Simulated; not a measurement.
CH$_{7}$N$_{2}$ (SMILES NC[NH3+]) (charge +1)

Input

```
crystal:
  periodic: [false, false, false]
  atoms:
    - symbol: C
      position_ang: [0.669469, 0.710326, -1.784516]
    - symbol: N
      position_ang: [-0.419523, 0.490666, -2.601618]
    - symbol: "N"
      position_ang: [0.262052, 0.580121, -0.223651]
    - symbol: H
      position_ang: [-0.871732, 1.282614, -3.059329]
    - symbol: H
      position_ang: [-0.501029, -0.394573, -3.102498]
    - symbol: H
      position_ang: [1.481051, -0.036414, -1.883526]
    - symbol: H
      position_ang: [1.089921, 1.733285, -1.837994]
    - symbol: H
      position_ang: [-0.125207, -0.362299, -0.034343]
    - symbol: H
      position_ang: [-0.484011, 1.261260, 0.007433]
    - symbol: H
      position_ang: [1.059099, 0.739664, 0.421677]
basis:
  gaussian:
    orbitals: def2-TZVPD
total_charge: 1
hamiltonian:
  xc: {name: PBE0}
output: {forces: true, orbitals: {seedname: orbitals}}
```

Launched as:

```sh
dft run input.yaml --threads 1 --pin off --max-ram 2610MiB --events-out events.jsonl --progress --plain --runs-dir runs
```

Geometry: PBE-D3(BJ)/def2-SVP.

The calculation used isolated molecule in a Gaussian basis; Kohn-Sham density functional theory, functional PBE0.

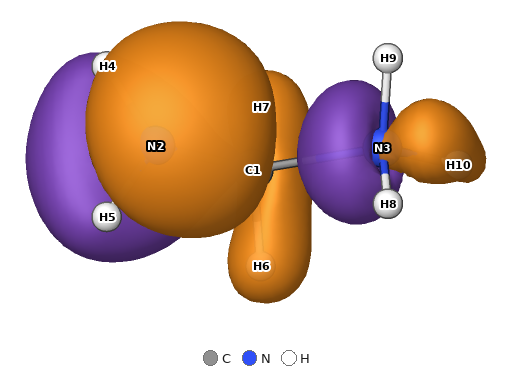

Figure 1. One frontier orbital at ±0.1 Å⁻³ᐟ² (orange and purple are the two phases), seen from one side.

### Which orbital is it: HOMO or LUMO?

The HOMO, at −12.77 eV. By Hirshfeld shares it lies mainly on N2 (about 65 %), C1 (about 10 %) and N3 (about 10 %).

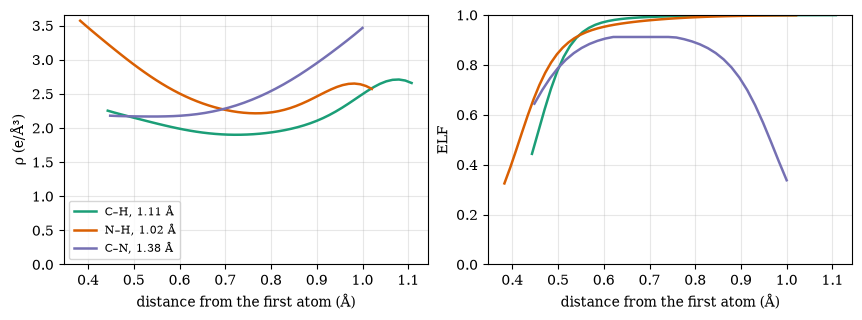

Figure 2. Electron density and electron localisation function along straight lines between neighbouring atoms. The curves leave out the atomic cores.

### What kind of bonding do the profiles show?

C–H (1.11 Å): the density is about 2.1 e/Å³ at the midpoint; the ELF climbs to about 1 towards the hydrogen, as it does in any bond to H (a covalent bond by its length).
N–H (1.02 Å): ρ is about 2.9 e/Å³ halfway; the ELF climbs to about 1 towards the hydrogen (an ordinary covalent bond to hydrogen).
C–N (1.38 Å): ρ is about 2.3 e/Å³ halfway; the ELF peaks at about 0.90 between the atoms; a covalent bond.

Run time: the run behind this (10 atoms in its input) took 10 s (wall time) on one thread of AMD EPYC (Zen 3). The host was shared, and the program was a development build.
